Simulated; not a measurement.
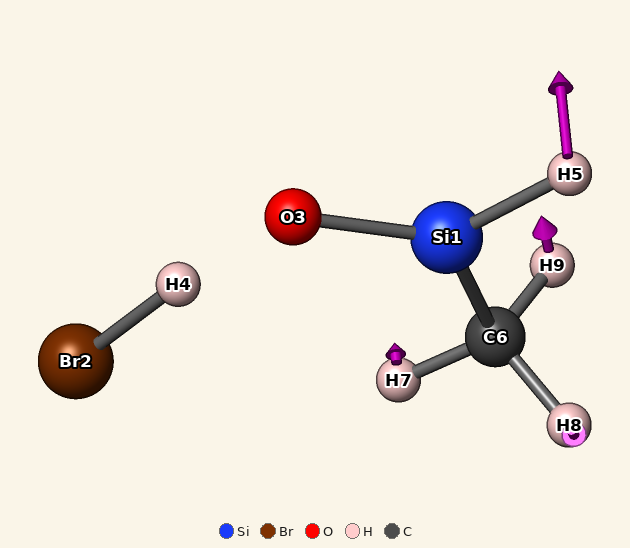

The arrows show one normal mode. Harmonic vibrations computed with RKS PBE0-D4/def2-TZVP at a stationary point of the same level.

At what wavenumber does it lie?

488 cm⁻¹; it is mode 6 of 21 counted from the lowest.

Cost: a run of the PBE0-D4/def2-TZVP vibrational analysis behind this (9 atoms in its input) needed 1.9 min on 4 threads of Arm Neoverse V1. The host was shared with other jobs. The program was a development build.
